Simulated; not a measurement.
# Pair distribution of 45B₂O₃–31SiO₂–12K₂O–12CaO (mol %) glass

A 45B₂O₃–31SiO₂–12K₂O–12CaO (mol %) glass at 2.34 g/cm³. 193 atoms were held at 3000 K as a melt, then quenched to 300 K at 500 K/ps, with Guillot and Sator's pair potential (2007) with the boron terms of Wang and co-workers (2018). After that cell and atoms were relaxed with PBE. g(r) compares the number of pairs at each distance with that of a uniform spread of atoms; distances are smeared by 0.07 Å. Other pairs aren't drawn.

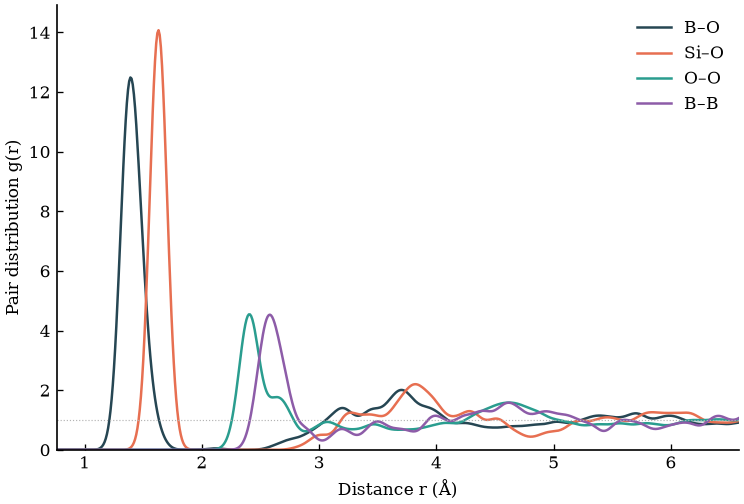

The B–O bonds average 1.42 Å, with a spread of 0.07 Å, and no B–O pair lies between 1.64 and 2.12 Å, so neighbours can be counted without a choice of cutoff: 3.30 for each B atom on average. The Si–O bonds average 1.64 Å, with a spread of 0.02 Å, and no Si–O pair lies between 1.69 and 2.83 Å, so neighbours can be counted without a choice of cutoff: every Si atom has four. The curves end at 6.6 Å, half the width of the periodic box.

Unless a measurement is named, the values are calculated.

Measured cost: 8.7 min on 4 threads of Intel Xeon 6975P-C (Granite Rapids), shared host (cell relaxation, PBE, K12Ca6Si16B46O113, 193 atoms, k-mesh 1×1×1, cutoff 420 eV).
